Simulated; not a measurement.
# O on Hf(0001): the work function

The potential energy of an electron, averaged over planes parallel to the surface, for a clean slab of Hf(0001) and one with O on its upper face (PBE). Zero is each slab's Fermi level.

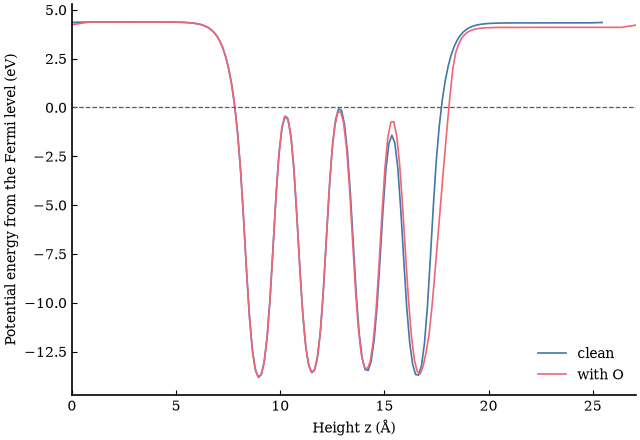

There is one O atom to 17.7 Å² of surface. O lowers the work function of the covered face from 4.33 to 4.10 eV; the bare lower face of the same slab stays at 4.38 eV. A drop means that the layer carries a dipole with its positive end outwards, of 0.02 e Å for each adsorbate. The slopes at the cell's edges are the counter-step of the dipole correction.

Unless a measurement is named, the values are calculated.

Wall times of the underlying runs (PBE, cutoff 420 eV), all on 4 threads of Arm Neoverse V2, shared host:

| run | formula | atoms | k-mesh | wall time |
| --- | --- | --- | --- | --- |
| relaxation of atoms | Hf | 4 | 12×12×1 | 27 s |
| relaxation of atoms and DOS | Hf8O | 18 | 6×6×1 | 12 min |
